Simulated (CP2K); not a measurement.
# UPBE/DZVP-MOLOPT-SR-GTH (core potential) run of BCl2 (SMILES Cl[B]Cl)

Aim: the vertical ionisation energy of BCl2 at UPBE/DZVP-MOLOPT-SR-GTH (core potential), from 2 runs. 

The results are computed with CP2K 2026.2.

## 1. The system as given

BCl2 has 3 atoms, charge 0, and is taken as a doublet. As SMILES, `Cl[B]Cl`. The shape is that of a PBE0-D4/def2-TZVP optimisation.

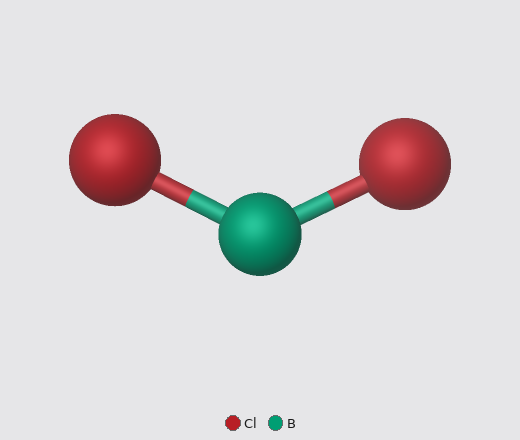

Viewed from a chosen angle; chlorine red, boron teal.

## 2. A single-point energy at UPBE/DZVP-MOLOPT-SR-GTH (core potential)

File molecule.xyz:

```xyz
3

Cl     0.371500    -1.525600     0.030000
B     -0.463900    -0.050300    -0.256900
Cl     0.081500     1.511100     0.213700
```

File calc.inp:

```
&GLOBAL
    PROJECT_NAME calc
    RUN_TYPE ENERGY
    PRINT_LEVEL MEDIUM
&END GLOBAL

&FORCE_EVAL
    METHOD QUICKSTEP
    &DFT
        BASIS_SET_FILE_NAME BASIS_MOLOPT
        POTENTIAL_FILE_NAME GTH_POTENTIALS
        CHARGE 0
        MULTIPLICITY 2
        UNRESTRICTED_KOHN_SHAM T
        # Quickstep
        &QS
            METHOD GPW
            EPS_DEFAULT 1.0E-10
        &END QS
        # real-space grids
        &MGRID
            CUTOFF 400
            REL_CUTOFF 50
            NGRIDS 4
        &END MGRID
        # no periodic images
        &POISSON
            PERIODIC NONE
            POISSON_SOLVER MULTIPOLE
        &END POISSON
        &SCF
            SCF_GUESS ATOMIC
            EPS_SCF 1.0E-06
            MAX_SCF 30
            &OT ON
                MINIMIZER DIIS
                PRECONDITIONER FULL_ALL
            &END OT
            &OUTER_SCF
                EPS_SCF 1.0E-06
                MAX_SCF 8
            &END OUTER_SCF
        &END SCF
        &XC
            &XC_FUNCTIONAL PBE
            &END XC_FUNCTIONAL
        &END XC
        &PRINT
            &MOMENTS
                PERIODIC F
                REFERENCE COM
                MAX_MOMENT 1
            &END MOMENTS
            &MO_CUBES
                NLUMO 3
                NHOMO -1
                WRITE_CUBE F
            &END MO_CUBES
            &HIRSHFELD OFF
            &END HIRSHFELD
        &END PRINT
    &END DFT
    # atoms, cell and kinds
    &SUBSYS
        # vacuum box
        &CELL
            ABC [angstrom] 7.8 10 7.5
            PERIODIC NONE
        &END CELL
        &TOPOLOGY
            COORD_FILE_NAME molecule.xyz
            COORD_FILE_FORMAT XYZ
            &CENTER_COORDINATES
            &END CENTER_COORDINATES
        &END TOPOLOGY
        &KIND Cl
            BASIS_SET DZVP-MOLOPT-SR-GTH-q7
            POTENTIAL GTH-PBE-q7
        &END KIND
        &KIND B
            BASIS_SET DZVP-MOLOPT-SR-GTH-q3
            POTENTIAL GTH-PBE-q3
        &END KIND
    &END SUBSYS
&END FORCE_EVAL
```

Command:

```bash
$ OMP_NUM_THREADS=1 cp2k.psmp -i calc.inp -o calc.out
```

Output (excerpt; [...] marks lines left out):

```text
CP2K| version string:                                       CP2K version 2026.2
[...]
 GLOBAL| Method name                                                        CP2K
[...]
 GLOBAL| Run type                                                         ENERGY
[...]
 DFT| Spin unrestricted (spin-polarized) Kohn-Sham calculation               UKS
 DFT| Multiplicity                                                             2
[...]
 DFT| Charge                                                                   0
[...]
 FUNCTIONAL| PBE:
 QS| Method:                                                                 GPW
[...]
 QS| Density cutoff [a.u.]:                                                200.0
[...]
 QS| Relative density cutoff [a.u.]:                                        25.0
[...]
                             - Atoms:                                          3
[...]
                             - Spherical basis functions:                     39
[...]
 Number of electrons:                                                          9
[...]
     1 OT DIIS     0.15E+00    1.1     0.09453936       -31.7053518398 -3.17E+01
[...]
    22 OT DIIS     0.15E+00    1.2     0.00000061       -32.7757326399 -1.37E-10
  *** SCF run converged in    22 steps ***
[...]
  Overlap energy of the core charge distribution:               0.00000038417729
  Self energy of the core charge distribution:                -73.48697457842688
  Core Hamiltonian energy:                                     17.42400514359252
  Hartree energy:                                              30.12254336467188
  Exchange-correlation energy:                                 -6.83530695392385
  Total energy:                                               -32.77573263990902
[...]
                     Mulliken Population Analysis
 #  Atom  Element  Kind  Atomic population (alpha,beta) Net charge  Spin moment
       1     Cl       1         3.524224     3.472676     0.003100     0.051547
       2     B        2         1.951495     1.054605    -0.006101     0.896890
       3     Cl       1         3.524281     3.472719     0.003000     0.051562
 # Total charge and spin        9.000000     8.000000    -0.000000     1.000000
[...]
  Dipole moment [Debye]
    X=  0.3834333E+00 Y=  0.2389247E-01 Z=  0.2097872E+00  Total=      0.4377244
[...]
 HOMO - LUMO gap [eV] :    5.607458
 ENERGY| Total FORCE_EVAL ( QS ) energy [hartree]            -32.775732639909023
[...]
```

It took 28 s on 1 thread of Arm Neoverse V1, shared host; peak memory 0.66 GiB.

## 3. The singlet cation

File gas.inp:

```
&FORCE_EVAL
  METHOD Quickstep
  &DFT
    BASIS_SET_FILE_NAME BASIS_MOLOPT
    POTENTIAL_FILE_NAME GTH_POTENTIALS
    CHARGE 1
    ! Quickstep
    &QS
      METHOD GPW
      EPS_DEFAULT 1.0E-10
    &END
    &MGRID
      CUTOFF 400
      REL_CUTOFF 50
      NGRIDS 4
    &END
    ! cluster boundary conditions
    &POISSON
      PERIODIC NONE
      POISSON_SOLVER MULTIPOLE
    &END
    &SCF
      SCF_GUESS ATOMIC
      EPS_SCF 1.0E-06
      MAX_SCF 50
      &OT
        MINIMIZER DIIS
        PRECONDITIONER FULL_ALL
      &END
      &OUTER_SCF
        EPS_SCF 1.0E-06
        MAX_SCF 10
      &END
    &END
    &XC
      &XC_FUNCTIONAL PBE
      &END
    &END
    &PRINT
      &MOMENTS
        PERIODIC F
        REFERENCE COM
        MAX_MOMENT 1
      &END
      &MO_CUBES
        NLUMO 1
        NHOMO -1
        WRITE_CUBE F
      &END
      &HIRSHFELD OFF
      &END
    &END
  &END
  ! atoms, cell and kinds
  &SUBSYS
    ! box in angstrom
    &CELL
      ABC 7.8 10 7.5
      PERIODIC NONE
    &END
    &COORD
      Cl     4.317700     3.481650     3.801600
      B      3.482300     4.956950     3.514700
      Cl     4.027700     6.518350     3.985300
    &END
    &KIND Cl
      BASIS_SET DZVP-MOLOPT-SR-GTH-q7
      POTENTIAL GTH-PBE-q7
    &END
    &KIND B
      BASIS_SET DZVP-MOLOPT-SR-GTH-q3
      POTENTIAL GTH-PBE-q3
    &END
  &END
&END

&GLOBAL
  PROJECT_NAME gas
  RUN_TYPE ENERGY
  PRINT_LEVEL MEDIUM
&END
```

Command:

```bash
$ OMP_NUM_THREADS=1 cp2k.psmp -i gas.inp -o gas.out
```

Output (excerpt; [...] marks lines left out):

```text
CP2K| version string:                                       CP2K version 2026.2
[...]
 GLOBAL| Method name                                                        CP2K
[...]
 GLOBAL| Run type                                                         ENERGY
[...]
 DFT| Spin restricted Kohn-Sham (RKS) calculation                            RKS
 DFT| Multiplicity                                                             1
[...]
 DFT| Charge                                                                   1
[...]
 FUNCTIONAL| PBE:
 QS| Method:                                                                 GPW
[...]
 QS| Density cutoff [a.u.]:                                                200.0
[...]
 QS| Relative density cutoff [a.u.]:                                        25.0
[...]
                             - Atoms:                                          3
[...]
                             - Spherical basis functions:                     39
[...]
 Number of electrons:                                                         16
[...]
     1 OT DIIS     0.15E+00    0.7     0.19236332       -31.2908838511 -3.13E+01
[...]
    26 OT DIIS     0.15E+00    0.7     0.00000055       -32.4582167420 -2.32E-11
  *** SCF run converged in    26 steps ***
[...]
  Overlap energy of the core charge distribution:               0.00000038417729
  Self energy of the core charge distribution:                -73.48697457842688
  Core Hamiltonian energy:                                     16.87052308618062
  Hartree energy:                                              30.63125482235168
  Exchange-correlation energy:                                 -6.47302045627900
  Total energy:                                               -32.45821674199628
[...]
                     Mulliken Population Analysis
 #  Atom  Element  Kind  Atomic population                           Net charge
       1     Cl       1          6.687049                              0.312951
       2     B        2          2.626989                              0.373011
       3     Cl       1          6.685962                              0.314038
 # Total charge                             16.000000                  1.000000
[...]
  Dipole moment [Debye]
    X= -0.1232250E+01 Y= -0.7050800E-01 Z= -0.6768030E+00  Total=      1.4076482
[...]
 HOMO - LUMO gap [eV] :    2.999132
 ENERGY| Total FORCE_EVAL ( QS ) energy [hartree]            -32.458216741996281
[...]
```

Run time: 20 s. Hardware: 1 thread of Arm Neoverse V1, shared host; peak memory 0.53 GiB.

## 4. Results

At UPBE/DZVP-MOLOPT-SR-GTH (core potential):

| quantity | value |
| --- | --- |
| doublet BCl2: total energy | -32.77573 Eh |
| doublet BCl2: dipole moment | 0.44 D |
| doublet BCl2: HOMO energy (highest over α and β) | -4.97 eV |
| doublet BCl2: LUMO energy (lowest over α and β) | -2.75 eV |
| doublet BCl2: ⟨S²⟩ | 0.754 |
| singlet cation: total energy | -32.45822 Eh |
| singlet cation: HOMO energy | -14.95 eV |
| singlet cation: LUMO energy | -11.95 eV |
| singlet cation: HOMO–LUMO gap | 3.00 eV |
| vertical ionisation energy (to the singlet cation) | 8.640 eV |

In words: Removing an electron at fixed nuclei costs 8.64 eV (834 kJ/mol). Only the singlet of the ionised species was computed; a triplet could lie lower.
